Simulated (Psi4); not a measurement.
# FNa (SMILES [F][Na]): M06-2X/cc-pVTZ

What is the vertical ionisation energy of FNa at M06-2X/cc-pVTZ? 

The calculation is run with Psi4 1.11.

## Step 1: The system as given

FNa: 2 atoms, total charge 0, spin state singlet. As SMILES, `[F][Na]`. The coordinates come from a PBE0-D4/def2-TZVP relaxation.

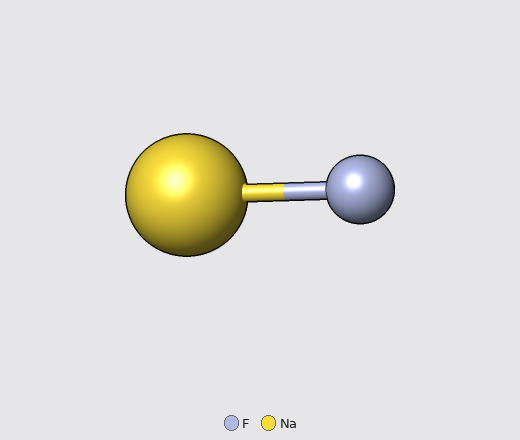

The structure, seen from a chosen angle (fluorine light blue, sodium yellow).

## Step 2: A single-point energy at M06-2X/cc-pVTZ

File job.dat:

```
memory 1.6 GB

molecule {
  0 1
  F     -0.804100     0.240100    -0.422400
  Na     0.833600    -0.300300     0.426500
  symmetry c1
}

set globals {
  reference            rks
  puream               true
  e_convergence        1e-09
  d_convergence        1e-08
  scf_type             pk
  dft_radial_points    99
  dft_spherical_points 590
}

energy('m06-2x/cc-pVTZ')
```

The run is started by

```console
psi4 -i job.dat -o job.out -n 1
```

job.out:

```text
Psi4 1.11 release

   => Loading Basis Set <=

    Name: CC-PVTZ
    Role: ORBITAL
    Keyword: BASIS

         ---------------------------------------------------------
                                   SCF
                              RKS Reference
                        1 Threads,   1525 MiB Core
         ---------------------------------------------------------

  ==> Geometry <==

    Molecular point group: c1
    Full point group: C_inf_v

    Geometry (in Angstrom), charge = 0, multiplicity = 1:

       Center              X                  Y                   Z               Mass
    ------------   -----------------  -----------------  -----------------  -----------------
         F            0.000000000000    -0.000000000000    -1.052443233637    18.998403162730
         NA          -0.000000000000     0.000000000000     0.869723424070    22.989769282000

[... 80 lines left out ...]
    Weights Tolerance      =       1.00E-15
[... 50 lines left out ...]
   @RKS iter   1:  -262.02893104198193   -4.49077e-01   9.45150e-03 DIIS/ADIIS
[... 2 lines left out ...]
   @RKS iter   4:  -262.16052040412762   -4.63730e-04   2.91827e-04 DIIS/ADIIS
[... 2 lines left out ...]
   @RKS iter   7:  -262.16062799052281   -7.85454e-08   8.39701e-07 DIIS
[... 2 lines left out ...]
  Energy and wave function converged.
[... 34 lines left out ...]
    Nuclear Repulsion Energy =             27.2549436055815875
[... 2 lines left out ...]
    DFT Exchange-Correlation Energy =     -11.9123743100615833
[... 2 lines left out ...]
    Total Energy =                       -262.1606279953829812
[... 1 line left out ...]
Computation Completed

Properties will be evaluated at   0.000000,   0.000000,   0.000000 [a0]

Properties computed using the SCF density matrix

 Multipole Moments:

 ------------------------------------------------------------------------------------
     Multipole            Electronic (a.u.)      Nuclear  (a.u.)        Total (a.u.)
 ------------------------------------------------------------------------------------

 L = 1.  Multiply by 2.5417464519 to convert [e a0] to [Debye]
 Dipole X            :         -0.0000000           -0.0000000           -0.0000000
 Dipole Y            :         -0.0000000            0.0000000           -0.0000000
 Dipole Z            :          3.0160505            0.1794646            3.1955150
 Magnitude           :                                                    3.1955150

 ------------------------------------------------------------------------------------

	total time  =         10 seconds =       0.17 minutes

    Psi4 run time: 0:00:10.90
```

Wall time 13 s (1 thread of Intel Xeon Platinum 8375C at 2.90GHz (Ice Lake), shared host); peak memory 1.2 GiB.

## Step 3: The doublet cation, same level

File calc.in:

```
memory 1.6 GB

molecule system {
  1 2
  F
  Na 1 1.922167
  symmetry c1
  no_reorient
  no_com
}

set basis cc-pVTZ
set reference uks
set puream true
set e_convergence 1e-09
set d_convergence 1e-08
set scf_type pk
set dft_radial_points 99
set dft_spherical_points 590
set maxiter 200

energy_value, wavefunction = energy("m06-2x", return_wfn=True)
oeprop(wavefunction, "MULLIKEN_CHARGES", "QUADRUPOLE", "WIBERG_LOWDIN_INDICES")
print_variables()
```

The run is started by

```console
psi4 -i calc.in -o calc.out -n 1
```

calc.out:

```text
Psi4 1.11 release

   => Loading Basis Set <=

    Name: CC-PVTZ
    Role: ORBITAL
    Keyword: BASIS

         ---------------------------------------------------------
                                   SCF
                              UKS Reference
                        1 Threads,   1525 MiB Core
         ---------------------------------------------------------

  ==> Geometry <==

    Molecular point group: c1
    Full point group: C_inf_v

    Geometry (in Angstrom), charge = 1, multiplicity = 2:

       Center              X                  Y                   Z               Mass
    ------------   -----------------  -----------------  -----------------  -----------------
         F            0.000000000000     0.000000000000    -1.052443421053    18.998403162730
         NA           0.000000000000     0.000000000000     0.869723578947    22.989769282000

[... 128 lines left out ...]
                        Total Energy        Delta E     RMS |[F,P]|
[... 6 lines left out ...]
   @UKS iter   5:  -261.78666509190288   -3.73544e-06   4.87193e-06 DIIS
[... 5 lines left out ...]
   @UKS iter  11:  -261.78666516428513   -5.28644e-12   2.08834e-08 DIIS
[... 5 lines left out ...]
   @UKS iter  17:  -261.78666515565033   -7.56017e-12   7.95372e-09 DIIS
[... 13 lines left out ...]
   @S   Observed:                5.000000000E-01
[... 48 lines left out ...]
    DFT Exchange-Correlation Energy =     -11.7159314646648074
[... 28 lines left out ...]
 Dipole Z            :          1.3261213            0.1794646            1.5055859
[... 87 lines left out ...]
  "SCF TOTAL ENERGY"            =>    -261.786665155650
[... 5 lines left out ...]
  Array Variable Map:
  ----------------------------------------------------------------------------
  "CURRENT DIPOLE"              =>       0.000000000000 ... 1.505585907925 1 by 3
  "DIPOLE"                      =>       0.000000000000 ... 1.505585907925 1 by 3
  "QUADRUPOLE"                  =>      -5.855022114213 ... -2.679848946012 1 by 6
  "SCF DIPOLE"                  =>       0.000000000000 ... 1.505585907925 1 by 3
  "SCF TOTAL ENERGIES"          =>    -261.579854482837 ... -261.786665155650 1 by 18

    Psi4 run time: 0:00:19.28
```

Wall time 21 s (1 thread of Intel Xeon Platinum 8375C at 2.90GHz (Ice Lake), shared host); peak memory 1.2 GiB.

## Step 4: Outcome

At M06-2X/cc-pVTZ:

| quantity | value |
| --- | --- |
| singlet FNa: total energy | -262.16063 Eh |
| singlet FNa: dipole moment | 8.12 D |
| singlet FNa: HOMO energy | -8.59 eV |
| singlet FNa: LUMO energy | -1.53 eV |
| singlet FNa: HOMO–LUMO gap | 7.06 eV |
| doublet cation: total energy | -261.78667 Eh |
| doublet cation: HOMO energy (highest over α and β) | -22.02 eV |
| doublet cation: LUMO energy (lowest over α and β) | -11.84 eV |
| doublet cation: ⟨S²⟩ | 0.752 |
| vertical ionisation energy (to the doublet cation) | 10.176 eV |

What this shows: Removing an electron at fixed nuclei costs 10.18 eV (982 kJ/mol). The negative HOMO energy of the first species, 8.59 eV, lies 1.58 eV below that difference.
